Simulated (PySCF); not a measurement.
C₅H₃F₂OS (charge −1): excited-state calculation

System: C₅H₃F₂OS, charge −1, SMILES FC(F)c1ccoc1[S-].
Method: TDA BP86/pcseg-1, vertical, gas phase, core orbitals frozen in the response (PySCF 2.14.0).

The geometry comes from this level: GFN2-xTB. It belongs to a series of runs on one base structure; here: BP86/pcseg-1; 3 states, TDA.

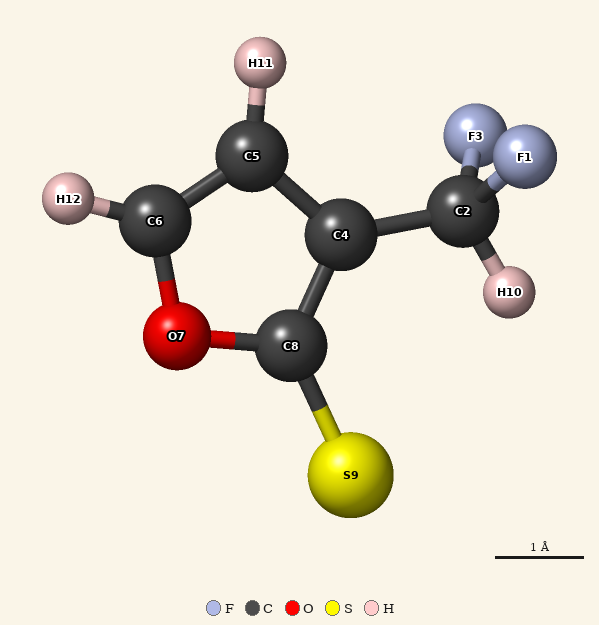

**Figure 1.** The structure (ball-and-stick view, seen at a tilt; atoms are numbered from 1 in the order of the input). Bond lengths as drawn: C–C 1.35 to 1.46 Å, C–F 1.38 Å, C–H 1.07 to 1.10 Å, C–O 1.36 Å and C–S 1.67 Å.

Summary:

```tsv
quantity	value
outcome	converged
total energy	−865.428849 hartree
HOMO	0.17 eV
LUMO	3.68 eV
mean polarisability	78.94 a.u.
lowest singlet excitation	4.09 eV
hardware	1 CPU thread, shared host
wall time	27 s
peak memory	0.57 GiB
```

Settings chosen away from the usual ones: BP86/pcseg-1; 3 states, TDA. The basis has no diffuse functions, and an anion's excited states can lie above the energy that detaches an electron; such roots aren't bound states. The highest filled orbital lies above zero: either the extra electron isn't bound at this level, or the self-interaction error of the functional lifts the level.

Input file:
```
{"job": {"kind": "uv", "xc": "BP86", "basis": "pcseg-1", "nstates": 3, "ntriplets": 2, "tda": true}, "charge": -1, "multiplicity": 1}
F     -2.207174    -0.580912     1.163020
C     -1.672364    -0.198778    -0.051621
F     -2.070713    -1.218771    -0.893213
C     -0.222368     0.001078    -0.017133
C      0.804485    -0.912404     0.334500
C      1.974092    -0.241205     0.203790
O      1.755329     1.039564    -0.208132
C      0.410795     1.199685    -0.347169
S     -0.249776     2.656197    -0.843584
H     -2.191465     0.716509    -0.369906
H      0.674755    -1.932387     0.642308
H      2.995602    -0.529262     0.361113
```

The first line tells a small driver script what to run in PySCF; the rest is the geometry in Å.

Launched with:
```bash
OMP_NUM_THREADS=1 python <driver script> task.json out
```

What the program printed:
```
coarse grid: 12176 points
cycle   1  E = -865.1834439480  dE =  1.412e+00  |g| = 7.707e-01  |ddm| = 4.182e+00
cycle   2  E = -864.9875997779  dE =  1.958e-01  |g| = 1.280e+00  |ddm| = 2.404e+00
cycle   3  E = -865.3123514738  dE = -3.248e-01  |g| = 1.716e-01  |ddm| = 1.446e+00
cycle   4  E = -865.3184768220  dE = -6.125e-03  |g| = 7.006e-02  |ddm| = 2.723e-01
cycle   5  E = -865.3193458393  dE = -8.690e-04  |g| = 3.514e-02  |ddm| = 1.206e-01
cycle   6  E = -865.3196417384  dE = -2.959e-04  |g| = 1.112e-02  |ddm| = 5.383e-02
cycle   7  E = -865.3196682115  dE = -2.647e-05  |g| = 4.117e-03  |ddm| = 1.743e-02
cycle   8  E = -865.3196734126  dE = -5.201e-06  |g| = 1.145e-03  |ddm| = 8.152e-03
final grid: 118320 points
cycle   9  E = -865.4288348751  dE = -3.821e-05  |g| = 8.518e-03  |ddm| = 4.975e-02
cycle  10  E = -865.4287724061  dE =  6.247e-05  |g| = 1.988e-02  |ddm| = 2.252e-02
cycle  11  E = -865.4288470174  dE = -7.461e-05  |g| = 2.471e-03  |ddm| = 1.793e-02
cycle  12  E = -865.4288485361  dE = -1.519e-06  |g| = 7.371e-04  |ddm| = 3.929e-03
cycle  13  E = -865.4288487003  dE = -1.642e-07  |g| = 1.319e-04  |ddm| = 1.057e-03
cycle  14  E = -865.4288486569  dE =  4.332e-08  |g| = 5.350e-05  |ddm| = 2.024e-04
cycle  15  E = -865.4288486576  dE = -6.769e-10  |g| = 1.352e-05  |ddm| = 1.036e-04
```

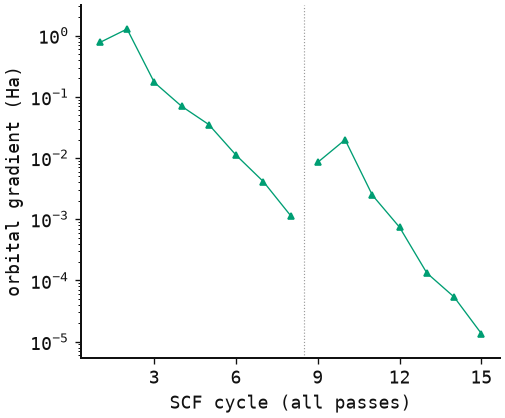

**Figure 2.** Convergence of the self-consistent field: orbital gradient against the SCF cycle. The dotted line marks the change from a coarse to the final integration grid. The first 8 cycles use a coarse grid, the final grid takes over at cycle 9, and the field converges after 15 cycles in all.

```
converged SCF energy = -865.4288486576

Static polarisability (au): isotropic 78.945, principal 39.676 84.055 113.103

Singlet excitations
state   eV       nm        f      main configurations
  1   4.0936    302.9   0.00001   H-1->L 0.99
  2   4.2920    288.9   0.08098   H->L+1 0.46, H->L 0.45
  3   4.4855    276.4   0.00019   H-1->L+1 0.99

Triplet excitations (Tamm-Dancoff, eV): 3.1884 3.6636
```

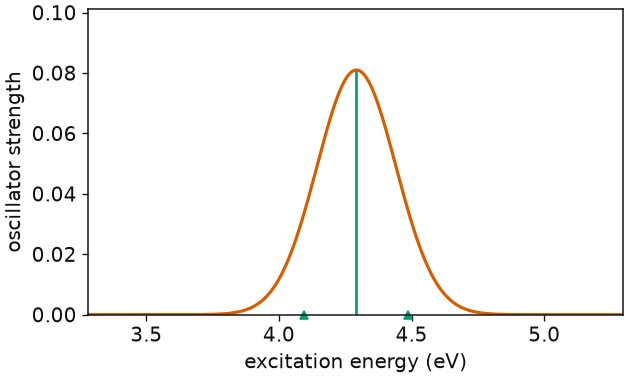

**Figure 3.** Computed excitations as sticks (degenerate states added up, dark ones marked on the axis), with a Gaussian envelope of 0.35 eV full width at half maximum, scaled to the tallest. Of the 3 states the lowest lies at 4.09 eV (f = 0.000); the strongest line is at 4.29 eV, or 289 nm (f = 0.081).

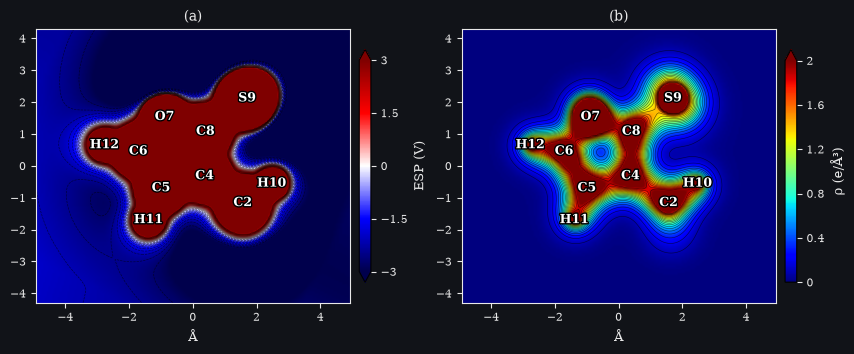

**Figure 4.** (a) molecular electrostatic potential; (b) electron density on the plane of atoms O7, C6 and H12. C–C (1.35 Å): ρ at the midpoint is about 2.2 e/Å³. C–O (1.36 Å): ρ is about 2.3 e/Å³ halfway, with its minimum of 1.9 e/Å³ about 0.5 Å from C. C–S (1.67 Å): ρ is about 1.5 e/Å³ halfway. C–C (1.40 Å): ρ at the midpoint is about 2.1 e/Å³.

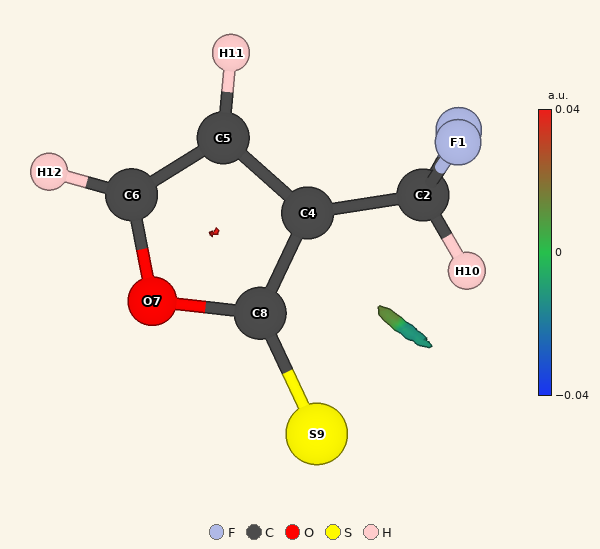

**Figure 5.** Non-covalent interaction (NCI) plot: the surface where the reduced density gradient is 0.4, for densities under 0.05 a.u., coloured by sign(λ₂)ρ; seen face on.

Hardware used: one thread of Intel Xeon at 2.6 GHz. The machine was shared with other jobs.
